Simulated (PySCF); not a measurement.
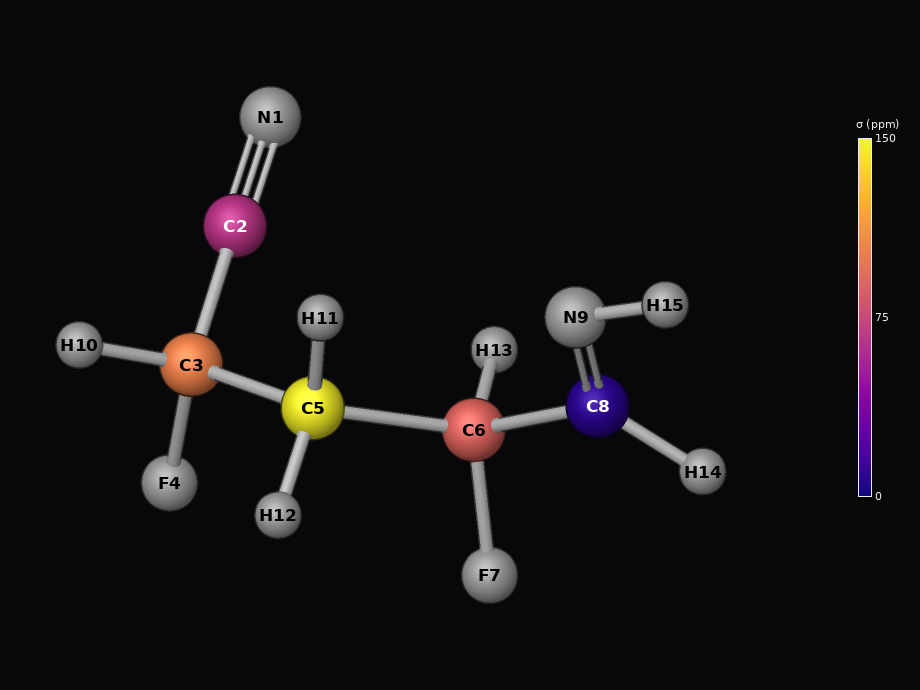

Atoms are coloured by their isotropic NMR shieldings (C only, the others grey). Geometry: an end point of a reaction path computed with GFN2-xTB. Level of theory: GIAO PBE0/pcSseg-1 NMR shielding, non-relativistic, gas phase (PySCF 2.14.0).

List the isotropic NMR shieldings of the C atoms.

```csv
atom,σ (ppm)
C2,66.0
C3,104.7
C5,146.2
C6,91.0
C8,8.0
```

Time and hardware: the PBE0/pcSseg-1 NMR shielding run behind this (15 atoms in its input) took 71 s on one thread (processor not recorded).
